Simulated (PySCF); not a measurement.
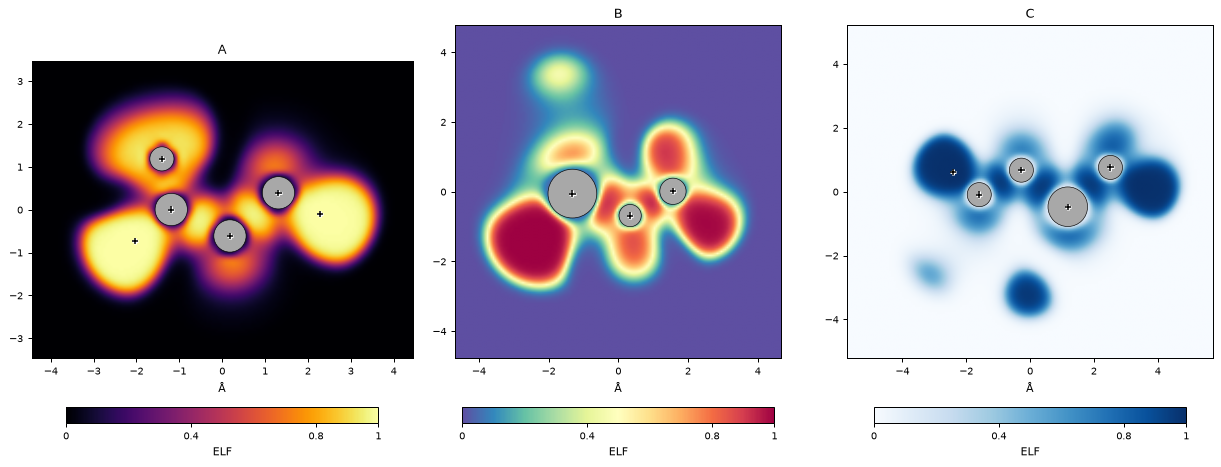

The ELF of 3 systems, each on a plane through atoms (crosses mark nuclei in the plane; grey discs cover the cores).

Level of theory: PBE0/pcSseg-1, SCF density, gas phase, non-relativistic (PySCF).

System 1: C3H6O (Propanal), the plane of atoms O4, C3 and H10. Geometry: PBE0-D3(BJ)/def2-SVP.

```yaml
atoms:
  - { symbol: C, position_ang: [-1.0634, 0.4704, -0.0996] }
  - { symbol: C, position_ang: [0.0463, -0.5584, -0.1720] }
  - { symbol: C, position_ang: [1.3777, -0.0584, 0.3123] }
  - { symbol: O, position_ang: [1.5880, 1.0576, 0.7053] }
  - { symbol: H, position_ang: [-2.0120, 0.0585, -0.4723] }
  - { symbol: H, position_ang: [-0.8135, 1.3595, -0.6961] }
  - { symbol: H, position_ang: [-1.2168, 0.8098, 0.9350] }
  - { symbol: H, position_ang: [-0.1882, -1.4683, 0.4116] }
  - { symbol: H, position_ang: [0.2031, -0.9286, -1.2029] }
  - { symbol: H, position_ang: [2.2034, -0.8189, 0.2831] }
```

System 2: C5H13PSi (SMILES CP1CC[SiH2]CC1), the plane of atoms C3, C4 and H13. Geometry: GFN2-xTB.

```xyz
20

C    -2.4996    0.6266    0.8050
P    -1.3147    0.1136   -0.5226
C    -0.4934   -1.2791    0.3993
C     0.7363   -1.7927   -0.3434
Si    2.0849   -0.4575   -0.4673
C     1.2411    1.1509   -1.0315
C    -0.0284    1.4267   -0.2317
H    -3.2684   -0.1375    0.9081
H    -1.9934    0.7636    1.7602
H    -2.9785    1.5593    0.5113
H    -1.2391   -2.0757    0.4995
H    -0.2252   -0.9414    1.4058
H     1.1215   -2.6797    0.1643
H     0.4356   -2.1125   -1.3432
H     2.6678   -0.2450    0.8678
H     3.1201   -0.8588   -1.4235
H     1.9244    1.9971   -0.9304
H     0.9828    1.0844   -2.0903
H     0.1941    1.4886    0.8387
H    -0.4730    2.3799   -0.5387
```

System 3: CH9NSi2 (SMILES CN[SiH2][SiH3]), the plane of atoms C1, N2 and Si3. Geometry: GFN2-xTB, normal-mode sample at 300 K.

```xyz
13

C    -1.8551   -0.1491   -0.5759
N    -1.1049   -0.4746    0.5742
Si    0.4417    0.1829    1.1392
Si    1.9663    0.0897   -0.6068
H    -2.4883    0.7268   -0.3998
H    -1.1870    0.0616   -1.3704
H    -2.4670   -1.0506   -0.7781
H    -1.7428   -0.6427    1.3668
H     0.1769    1.5805    1.7651
H     1.0040   -0.7131    2.2714
H     2.4581    1.3804   -1.3239
H     3.2409   -0.2036    0.1201
H     1.5881   -0.8321   -1.7417
```

### Which map belongs to which system?

Panel A is system 1, C3H6O: the plane holds C, O and H. C–O (1.20 Å): the ELF peaks at about 0.85 between the atoms (a multiple bond). Panel B is system 3, CH9NSi2: the plane holds C, N and Si. C–N (1.41 Å): the ELF peaks at about 0.90 between the atoms; localised, covalent bonding. Panel C is system 2, C5H13PSi: the plane holds C, P and H. C–C (1.53 Å): the ELF peaks at about 0.95 between the atoms: localised, covalent bonding.

Run times: 3 timed runs behind this (PBE0/pcSseg-1 NMR shielding; inputs of 10 to 20 atoms) took 11 to 70 s of wall time each, on one thread of Arm Neoverse N1. The hosts were shared with other jobs.
